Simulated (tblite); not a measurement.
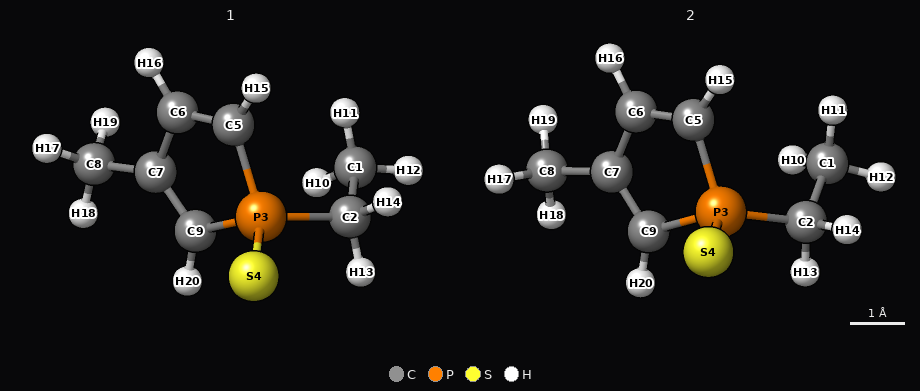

Two geometries of C7H11PS, drawn at one scale. One is the start of a relaxation, the other its converged end. A ball-and-stick model, seen at a tilt.

Level of theory: GFN2-xTB geometry optimisation, gas phase in tblite 0.8.0. 

Q: Which geometry has the lower energy?

A: Structure 1 is the relaxed one. The atom that moves furthest after the best rigid fit is H11 (0.65 Å). By element the largest moves are H 0.65 Å, S 0.51 Å, C 0.29 Å, P 0.16 Å. Among the contacts that change: P3–S4 1.687 → 1.942 Å, C2–P3 1.779 → 1.848 Å, C6–C7 1.408 → 1.462 Å, C6–H16 1.118 → 1.080 Å. Bond angles that change, for instance: S4–P3–C5 107.7° → 116.4°, S4–P3–C9 110.7° → 117.0°, C2–P3–C5 113.4° → 107.4°. Groups turn about C7–C8 by about 25°, C2–P3 by about 25°. Over 107 geometry steps the energy falls by 54.2 kcal/mol.
